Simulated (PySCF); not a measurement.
**NMR shielding calculation of C$_{3}$H$_{11}$AsSi**

The run: NMR shielding calculation of C$_{3}$H$_{11}$AsSi, SMILES CCC[AsH][SiH3]. Method and program: GIAO PBE0/pcSseg-1 NMR shielding, non-relativistic, gas phase (PySCF 2.14.0).

The geometry comes from this level: GFN2-xTB. Figures and captions count atoms from 1; the log counts them from 0 in places.

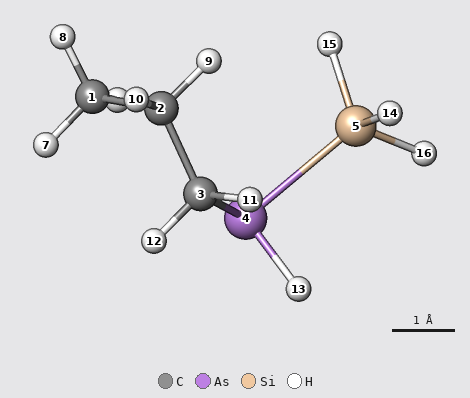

*The structure (ball-and-stick view, seen at a tilt; atoms are numbered from 1 in the order of the input).*

**Summary**

| quantity | value |
| --- | --- |
| outcome | converged |
| total energy | −2645.494750 hartree |
| HOMO | −7.01 eV |
| LUMO | 0.13 eV |
| dipole moment | 1.22 D |
| isotropic shielding, C | 159.9 to 169.9 ppm |
| isotropic shielding, As | 1806.3 ppm |
| isotropic shielding, Si | 430.9 ppm |
| isotropic shielding, H | 27.7 to 31.0 ppm |
| hardware | 1 CPU thread, shared host |
| wall time | 30 s |
| peak memory | 0.75 GiB |

Spin–orbit coupling is left out, which matters for the heavy atoms.

**Input**
```
{"job": {"kind": "nmr", "xc": "PBE0", "basis": "pcSseg-1"}, "charge": 0, "multiplicity": 1}
C     -2.113424     0.292008     0.318999
C     -1.007760    -0.437070     1.070395
C     -0.082434    -1.194654     0.125508
As     0.756088    -0.017975    -1.250424
Si     2.160414     1.151946     0.182907
H     -1.684729     1.057728    -0.332488
H     -2.676867    -0.406647    -0.297932
H     -2.799839     0.774781     1.011089
H     -0.424651     0.287108     1.648621
H     -1.456404    -1.139341     1.780539
H      0.700069    -1.697558     0.701786
H     -0.653406    -1.972466    -0.393196
H      1.831386    -1.022102    -1.587128
H      2.621353     0.365263     1.337712
H      1.467956     2.331889     0.725020
H      3.354646     1.636033    -0.517853
```

The first line tells a small driver script what to run in PySCF; the rest is the geometry in Å.

Command:
```bash
OMP_NUM_THREADS=1 python <driver script> task.json out
```

**The program's output**
```
coarse grid: 56480 points
cycle   1  E = -2645.4527209317  dE = -7.127e-01  |g| = 7.350e-01  |ddm| = 3.507e+00
cycle   2  E = -2645.4425512987  dE =  1.017e-02  |g| = 6.015e-01  |ddm| = 6.851e-01
cycle   3  E = -2645.4900557511  dE = -4.750e-02  |g| = 1.351e-01  |ddm| = 5.154e-01
cycle   4  E = -2645.4943855779  dE = -4.330e-03  |g| = 3.771e-02  |ddm| = 1.599e-01
cycle   5  E = -2645.4947267285  dE = -3.412e-04  |g| = 6.650e-03  |ddm| = 3.531e-02
cycle   6  E = -2645.4947376437  dE = -1.092e-05  |g| = 1.258e-03  |ddm| = 7.657e-03
cycle   7  E = -2645.4947380273  dE = -3.836e-07  |g| = 3.384e-04  |ddm| = 1.623e-03
final grid: 117720 points
cycle   8  E = -2645.4947501626  dE = -6.621e-08  |g| = 3.843e-04  |ddm| = 1.945e-03
cycle   9  E = -2645.4947501520  dE =  1.061e-08  |g| = 4.531e-04  |ddm| = 7.732e-04
cycle  10  E = -2645.4947501943  dE = -4.231e-08  |g| = 2.329e-05  |ddm| = 3.841e-04
cycle  11  E = -2645.4947501945  dE = -1.314e-10  |g| = 9.218e-06  |ddm| = 3.021e-05
```

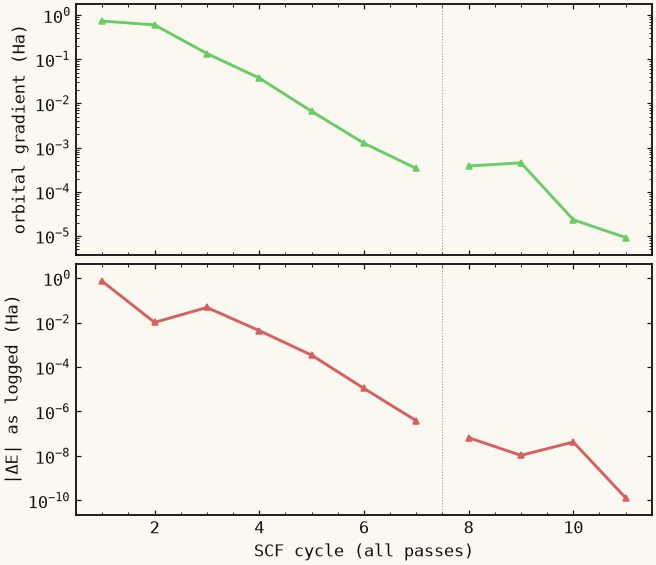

*Convergence of the self-consistent field: orbital gradient and size of the energy change against the SCF cycle. The dotted line marks the change from a coarse to the final integration grid.*

The first 7 cycles use a coarse grid, the final grid takes over at cycle 8, and the field converges after 11 cycles in all.

```
converged SCF energy = -2645.4947501945

GIAO shielding tensors (ppm)
atom      isotropic    diamagn.    paramagn.     s11        s22        s33       span
  0 C      169.891     248.331     -78.440    158.112    168.931    182.629     24.517
  1 C      161.629     247.928     -86.299    156.040    158.852    169.994     13.955
  2 C      159.865     248.757     -88.892    146.457    162.671    170.468     24.011
  3 As    1806.326    2877.290   -1070.963   1619.607   1738.725   2060.647    441.041
  4 Si     430.892     879.797    -448.905    382.208    433.602    476.866     94.658
  5 H       30.218      30.840      -0.622     24.211     32.675     33.768      9.557
  6 H       30.977      29.922       1.054     26.882     28.667     37.381     10.498
  7 H       30.499      28.747       1.752     25.933     27.288     38.277     12.344
  8 H       30.349      32.158      -1.809     25.417     30.497     35.133      9.716
  9 H       29.807      30.011      -0.204     24.149     27.805     37.468     13.319
 10 H       29.286      31.707      -2.420     22.848     28.542     36.470     13.622
 11 H       30.027      31.371      -1.343     24.401     28.209     37.472     13.072
 12 H       29.169      30.169      -1.000     21.704     24.475     41.327     19.623
 13 H       27.695      29.133      -1.438     23.899     25.452     33.735      9.835
 14 H       27.705      28.978      -1.273     23.845     25.820     33.450      9.605
 15 H       27.681      28.468      -0.787     23.887     24.801     34.354     10.467
```

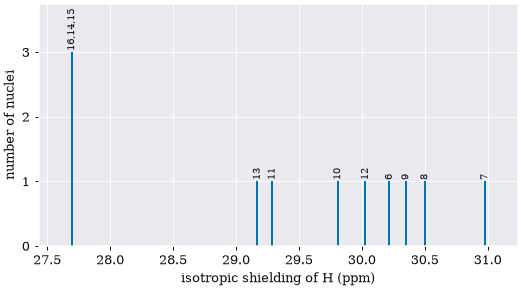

*Isotropic shieldings of the hydrogen nuclei in this fixed geometry, labelled by atom number; shielding grows to the right, so chemical shift grows to the left.*

The least shielded is H16 (27.7 ppm), the most shielded H7 (31.0 ppm).

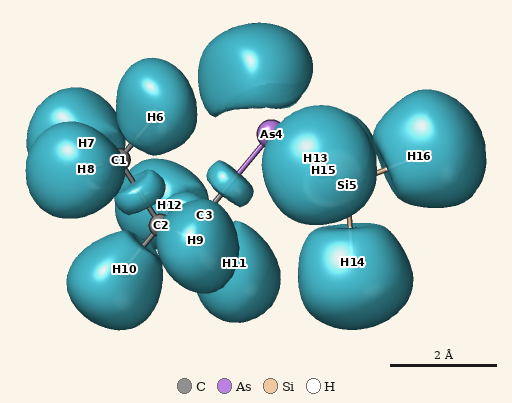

*Isosurface of the electron localisation function at 0.75 (cyan), seen from the side. Only the valence region is drawn (cores and ρ < 0.01 e/Å³ removed).*

Along the contacts the grid gives the following. C–C (1.52 Å): the ELF peaks at about 0.95 between the atoms (a covalent bond).

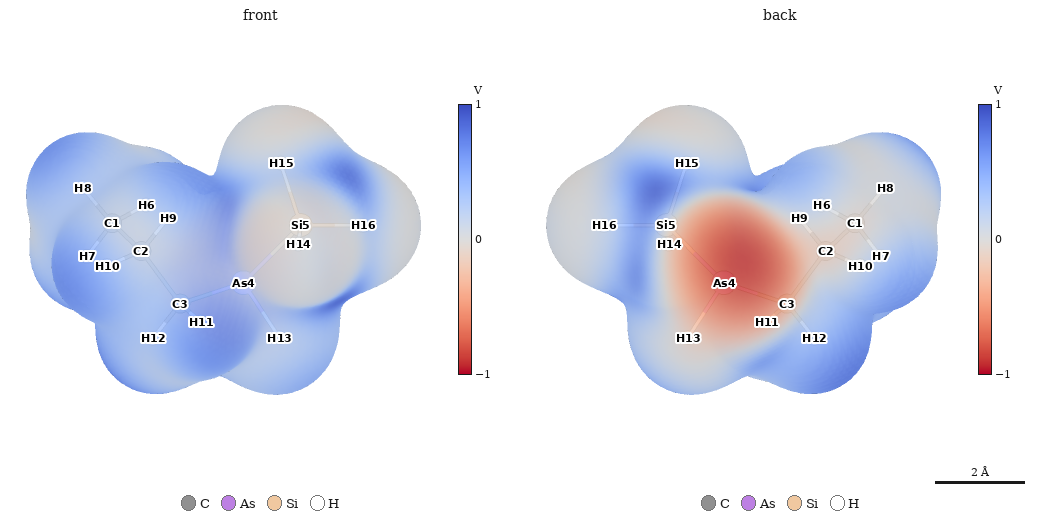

*The electrostatic potential painted on the density surface at 0.002 e/bohr³, seen face on and from behind; the colour scale runs from red (negative) to blue (positive).*

Its dipole moment is 1.22 D.

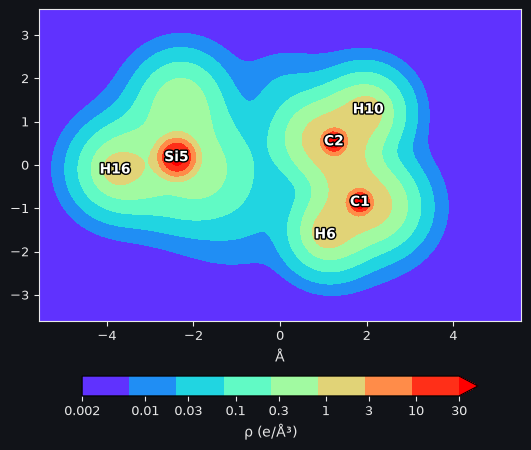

*Total electron density on the plane of atoms C2, C1 and H6.*

The section cuts through C, Si and H sites. C–H (1.09 Å): ρ is about 2 e/Å³ halfway. Si–H (1.47 Å): ρ is about 0.8 e/Å³ halfway.

Hardware: one thread of Arm Neoverse V2. The machine was shared with other jobs.
